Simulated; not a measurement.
CH8MgSi: several calculations on one system

**1. Relaxation**

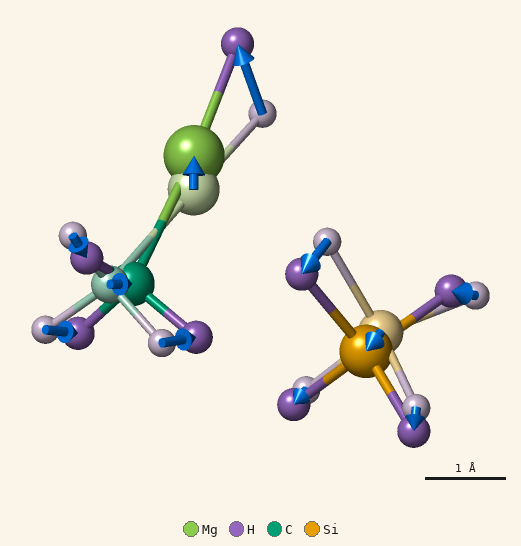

This is a relaxation of CH₈MgSi. The starting structure is drawn faded, the final one solid; blue arrows show the displacements, at their true length. The two geometries are superimposed by the best rigid fit.

The picture is a ball-and-stick view, seen from a free direction.

The run was meant to prepare an end point of a later path (reaction) calculation, from a guessed geometry; whether the relaxed structure still is that end point isn't judged here.

Method: RKS PBE-D4/def2-SVP.

Input
```yaml
crystal:
  periodic: [false, false, false]
  atoms:
    - { symbol: Mg, position_ang: [0.954403, -0.775995, 0.961893] }
    - { symbol: H, position_ang: [0.612333, -2.17667, 0.027742] }
    - { symbol: C, position_ang: [1.359366, 0.958458, 2.085032] }
    - { symbol: H, position_ang: [-0.547241, -1.098014, -1.082669] }
    - { symbol: Si, position_ang: [-1.440516, -0.388388, -1.991124] }
    - { symbol: H, position_ang: [2.026116, 1.661512, 1.540568] }
    - { symbol: H, position_ang: [0.43514, 1.520552, 2.339955] }
    - { symbol: H, position_ang: [1.863452, 0.711766, 3.044655] }
    - { symbol: H, position_ang: [-0.636796, 0.41283, -2.980023] }
    - { symbol: H, position_ang: [-2.326583, 0.552803, -1.218045] }
    - { symbol: H, position_ang: [-2.299573, -1.378855, -2.728083] }
basis:
  gaussian: { orbitals: def2-SVP }
hamiltonian:
  xc: pbe
  dispersion: d4
relax:
  f_tol: 0.03
  max_steps: 50
```

Command:
```bash
dft run input.yaml --threads 2 --pin off --max-ram 3072MiB --backend cpu --events-out ev --progress --plain --runs-dir out
```

Which element moves most?

Answer. Hydrogen: up to 0.97 Å, against 0.43 Å for magnesium.

What did the optimiser do to the structure, and how much energy did it gain?

Answer. H2 moves most after the best rigid fit: 0.97 Å. Largest moves by element: H 0.97 Å, Mg 0.43 Å, C 0.43 Å, Si 0.38 Å. Among the contacts that change: Mg1–H4 2.557 → 2.400 Å, H4–Si5 1.458 → 1.509 Å, Si5–H10 1.506 → 1.501 Å. Among the angles between lasting bonds that change: H2–Mg1–C3 179.1° → 175.1°. After 9 geometry steps the energy has fallen by 21.0 kJ/mol. Largest force component: 0.76 eV/Å at the start, 0.019 eV/Å at the end.

**2. Relaxation**

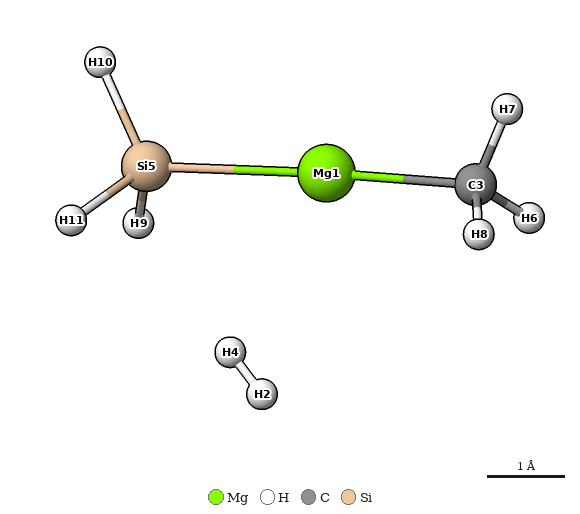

CH₈MgSi, before the relaxation. A ball-and-stick model, seen at a tilt.

The run was meant to prepare an end point of a later path (reaction) calculation, from a guessed geometry; whether the relaxed structure still is that end point isn't judged here.

Method: RKS PBE-D4/def2-SVP.

Input
```yaml
crystal:
  periodic: [false, false, false]
  atoms:
    - { symbol: Mg, position_ang: [-0.141622, 0.451232, 0.457426] }
    - { symbol: H, position_ang: [1.409668, -1.729818, -0.9405] }
    - { symbol: C, position_ang: [1.088001, 0.901791, 2.099355] }
    - { symbol: H, position_ang: [0.781637, -1.486159, -1.157969] }
    - { symbol: Si, position_ang: [-1.555165, -0.143266, -1.557702] }
    - { symbol: H, position_ang: [2.032008, 1.396986, 1.783531] }
    - { symbol: H, position_ang: [0.590242, 1.583202, 2.821967] }
    - { symbol: H, position_ang: [1.375181, -0.014047, 2.660642] }
    - { symbol: H, position_ang: [-0.799226, 0.074469, -2.854626] }
    - { symbol: H, position_ang: [-2.870473, 0.58349, -1.739673] }
    - { symbol: H, position_ang: [-1.91015, -1.61788, -1.572548] }
basis:
  gaussian: { orbitals: def2-SVP }
hamiltonian:
  xc: pbe
  dispersion: d4
relax:
  f_tol: 0.03
  max_steps: 50
```

Run as
```bash
dft run input.yaml --threads 2 --pin off --max-ram 3072MiB --backend cpu --events-out ev --progress --plain --runs-dir out
```

Where does the relaxation end?

Answer. H2 moves most after the best rigid fit: 0.89 Å. By element the largest moves are H 0.89 Å, Si 0.24 Å, C 0.19 Å, Mg 0.18 Å. Some distances before and after: H2–H4 0.708 → 0.772 Å, Mg1–Si5 2.532 → 2.594 Å, Mg1–C3 2.100 → 2.105 Å. Among the angles between lasting bonds that change: Mg1–Si5–H10 117.9° → 114.5°. After 9 geometry steps the energy has fallen by 13.2 kJ/mol. The largest force component goes from 2.3 to 0.008 eV/Å.

Step by step:

```csv
step,"E − E(0), kJ/mol","largest force component, eV/Å"
0,0.00,2.3499
1,-10.74,0.0601
2,-11.15,0.0468
3,-11.41,0.3829
4,-12.06,0.1873
5,-12.61,0.0306
6,-12.76,0.3155
7,-13.11,0.0616
8,-13.16,0.0086
9,-13.19,0.0080
```

Final geometry:

```xyz
11

Mg   -0.1498    0.3437    0.3156
H     1.8077   -1.4000   -0.2167
C     1.0916    0.7786    1.9588
H     1.3595   -1.5662   -0.8230
Si   -1.7575   -0.1020   -1.6706
H     2.0600    1.2232    1.6398
H     0.6253    1.4999    2.6637
H     1.3357   -0.1327    2.5478
H    -1.1178    0.1568   -3.0204
H    -3.0180    0.7375   -1.6603
H    -2.2366   -1.5388   -1.7349
```

After the run, drawn alike:

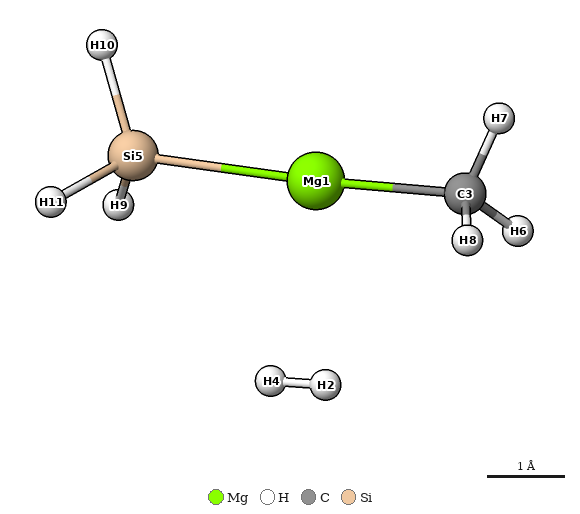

Limits of the set-up: the start holds two separate molecules, 2.7 Å apart at their closest, whose relative position is a soft coordinate.

**3. Path**

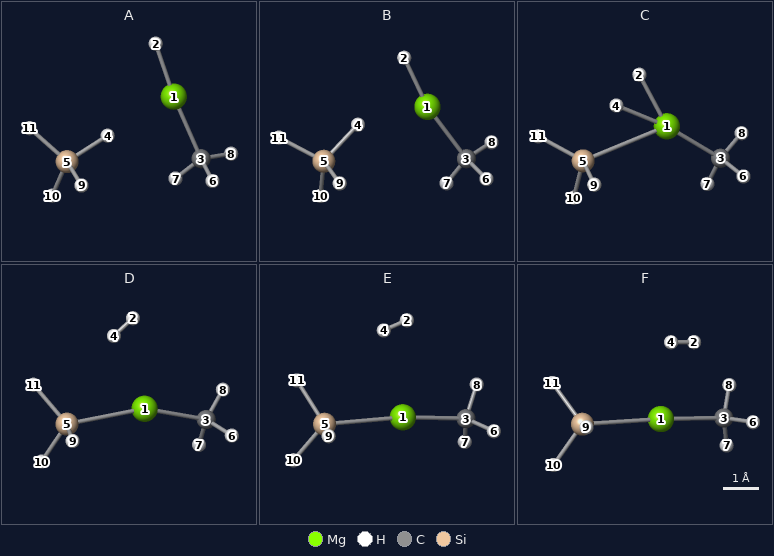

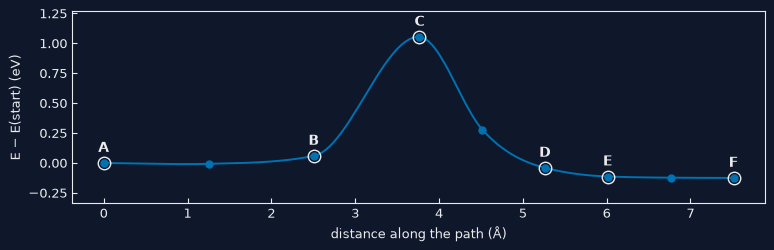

NEB run on CH8MgSi, made up at the start of CH4Mg and SiH$_{4}$. Images are numbered from 0 (start) to 8 (end). Frames A to F are images 0, 2, 3, 5, 6, 8. A ball-and-stick model, seen from a free direction.

The calculation used RKS PBE-D4/def2-SVP. Set-up: 7 movable images; climbing image; force threshold 0.05 eV/Å; iteration limit 60; starting path through a guess of the saddle point.

> Describe the mechanism and the energy profile.

Breaking: H4–Si5 (1.51 → 1.91 at the top → 3.55 Å), Mg1–H2 (1.72 → 1.85 at the top → 2.67 Å). Forming: H2–H4 (3.06 → 1.14 at the top → 0.77 Å), Mg1–Si5 (3.91 → 2.88 at the top → 2.59 Å). The energy climbs by 1.05 eV to image 3 and then falls by 1.18 eV, so the end point sits at −0.12 eV. The band converged in 18 iterations. The largest component of the band force went from 8.5 to 0.048 eV/Å. The climbing image converged on the top of the path. Its vibrational analysis gives one imaginary mode (1086i cm⁻¹), as a transition state must have.

Limits of the set-up: the start holds two separate molecules, 2.4 Å apart at their closest, whose relative position is a soft coordinate.

The run took 3.4 min on 2 threads of Intel(R) Xeon(R) Platinum 8259CL CPU @ 2.50GHz (Skylake/Cascade Lake), with other jobs on the host, peak memory 0.17 GiB.
